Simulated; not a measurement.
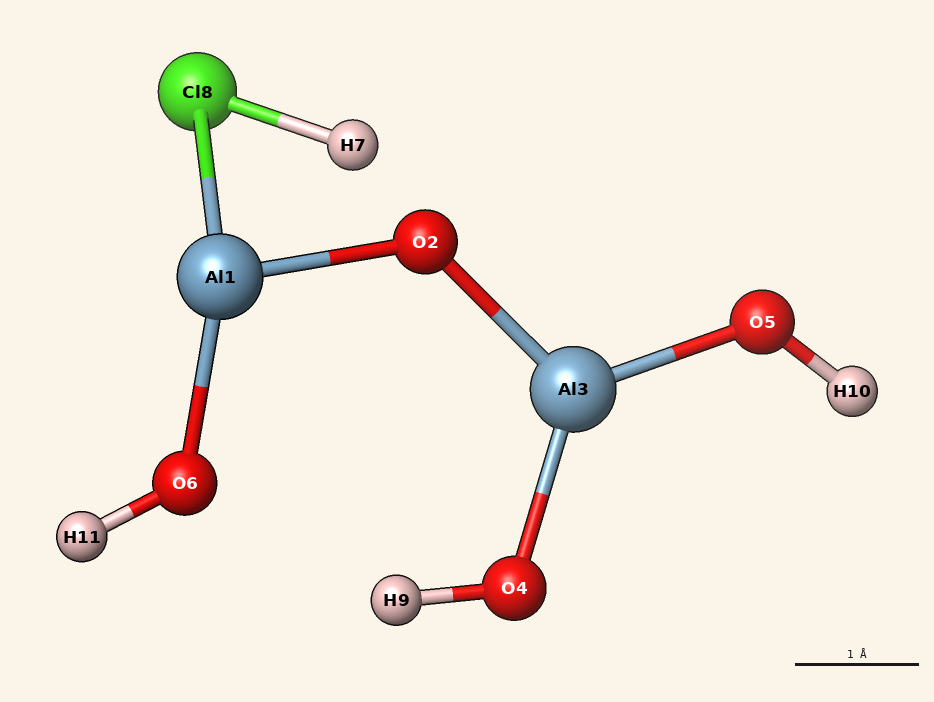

Simulated data, not a measurement (program: the program).

Charge 0, doublet. Geometry: start.

Which hydrogen bonds does the structure hold? Count O, N, F, S and Cl donors.

| D–H···A | D–H (Å) | H···A (Å) | angle (°) | kind |
| --- | --- | --- | --- | --- |
| O4–H9···O6 | 0.97 | 1.99 | 146 | intramolecular |

Time and hardware: the PBE0-D4/def2-SVP run behind this (11 atoms in its input) took 2.1 min (wall time) on 4 threads of AMD EPYC 7R13. The host was shared, so the time is rough. The program was a development build.
